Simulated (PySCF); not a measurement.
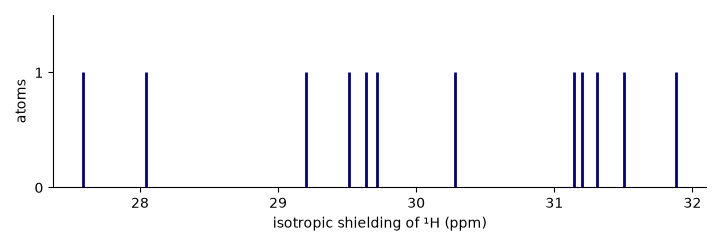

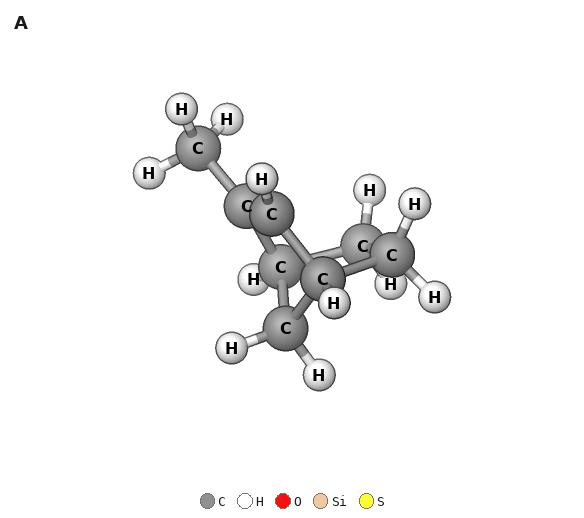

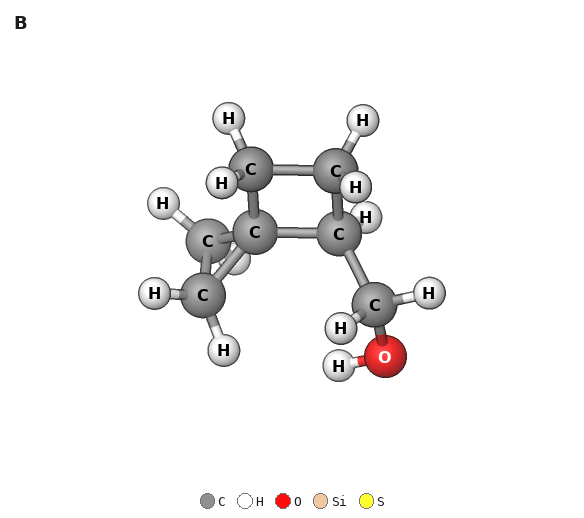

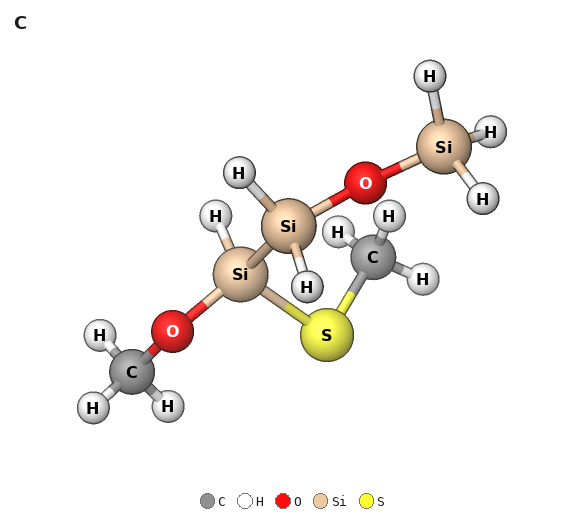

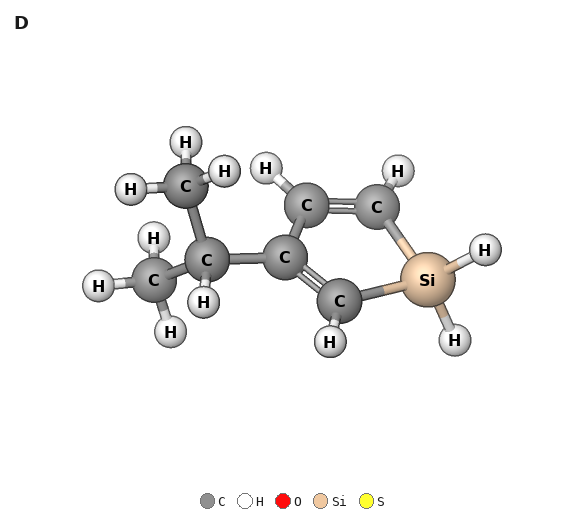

The sticks are computed shieldings of one of the molecules, for one fixed geometry (GFN2-xTB) with near-equal lines merged to their mean. Low shielding means a high chemical shift. Method: GIAO PBE0/pcSseg-1 NMR shielding, non-relativistic, gas phase (PySCF 2.14.0).

> Which molecule gives this pattern?

B, `OC[C@@H]1CCC12CC2`. Its 12 H atoms give lines at 27.59, 28.05, 29.20, 29.52, 29.63, 29.72, 30.28, 31.14, 31.20, 31.31, 31.50, 31.88 ppm.

The geometry is semi-empirical. Around Si such bond lengths and angles can be off by a tenth of an ångström or more and by several degrees, and values that hang on the shape move with them.

Time and hardware: 4 timed runs behind this (PBE0/pcSseg-1 NMR shielding; inputs of 20 atoms) took 32 to 47 s of wall time each, on one thread (processor not recorded).
